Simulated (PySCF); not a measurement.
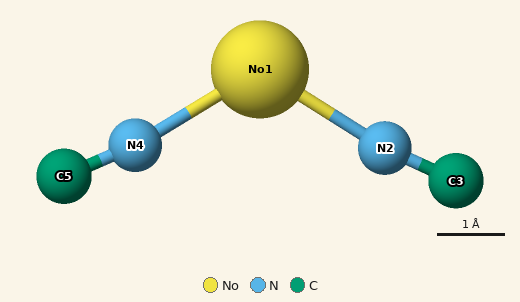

Fig. 1: The structure (ball-and-stick view, seen on its broad side; atoms are numbered from 1 in the order of the input). Sticks mark near contacts. Bond lengths as drawn: C–N 1.18 Å and N–No 2.23 Å.

# C₂N₂No: single-point calculation

The run: single-point calculation of C₂N₂No (No(NC)2). Method and program: RKS PBE0, No Stuttgart RSC 1997 with ECP60, N def2-SVP, C def2-SVP; non-relativistic Hamiltonian with a scalar-relativistic core potential; density fitting (PySCF 2.14.0).

It belongs to a series of runs on one base structure; here: finer grid at the relaxed geometry.

The input:
```python
mol = gto.M(atom='''
No     1.02178    -0.05472    -0.00000
N     -0.15119     0.00810     1.89120
C     -0.63514     0.03401     2.96877
N     -0.15119     0.00810    -1.89120
C     -0.63514     0.03401    -2.96877''',
    basis={'No': 'Stuttgart RSC 1997', 'N': 'def2-SVP', 'C': 'def2-SVP'},
    ecp={'No': 'Stuttgart RSC 1997'},
    charge=0, spin=0)
mf = dft.RKS(mol, xc='PBE0')
mf.grids.atom_grid = (75, 302)  # f atoms: at least (60, 302), unpruned
mf = mf.density_fit()  # No AutoAux, N def2-universal-JKFIT, C def2-universal-JKFIT
mf.conv_tol = 1e-09; mf.max_cycle = 55
mf.kernel(dm0)
```

The script is an equivalent of the set-up of the self-consistent field. The run itself was carried out by a driver, which started from the orbitals of the step before it where there was one and computed the further properties.

Run on 4 threads of Intel Xeon (Sapphire Rapids), 16 GiB of memory available, shared host.

Run as:
```bash
OMP_NUM_THREADS=4 python <driver script>
```

What the program printed:
```
init E= -1133.78065989223
  HOMO = -0.277273216306561  LUMO = -0.0971337156570868  gap/eV = 4.90185
cycle= 1 E= -1133.78065991324  delta_E= -2.1e-08  |g|= 0.000947  |ddm|= 0.00109
  HOMO = -0.277269178123025  LUMO = -0.0971225203027402  gap/eV = 4.90204
cycle= 2 E= -1133.78065968685  delta_E= 2.26e-07  |g|= 0.00257  |ddm|= 0.00278
  HOMO = -0.277272306854721  LUMO = -0.0971340438479729  gap/eV = 4.90181
cycle= 3 E= -1133.78065994204  delta_E= -2.55e-07  |g|= 0.000275  |ddm|= 0.00225
  HOMO = -0.277272686982137  LUMO = -0.097131180435138  gap/eV = 4.90190
cycle= 4 E= -1133.78065994616  delta_E= -4.11e-09  |g|= 2.95e-05  |ddm|= 0.000144
  HOMO = -0.277271629345173  LUMO = -0.0971323416717951  gap/eV = 4.90184
cycle= 5 E= -1133.78065994619  delta_E= -3.48e-11  |g|= 1.23e-05  |ddm|= 2.29e-05
  HOMO = -0.277273253150641  LUMO = -0.0971311609951009  gap/eV = 4.90192
Extra cycle  E= -1133.78065994604  delta_E= 1.5e-10  |g|= 2.9e-05  |ddm|= 2.82e-05
converged SCF energy = -1133.78065994604
```

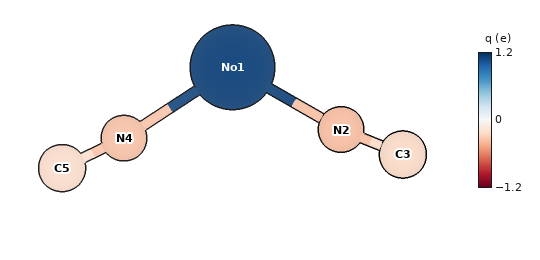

Fig. 2: Mulliken charges, as the colour of each atom (ball-and-stick view, seen at a tilt; atoms are numbered from 1 in the order of the input). By element: No +1.12, N −0.35 and C −0.21 e.

Summary:

| quantity | value |
| --- | --- |
| outcome | converged |
| total energy | −1133.780660 hartree |
| HOMO | −7.54 eV |
| LUMO | −2.64 eV |
| largest force (length of the vector) | 0.014 eV/Å |
| dipole moment | 8.48 D |
| wall time | 18 s (CPU time 71 s) |
| peak memory | 2 GiB |
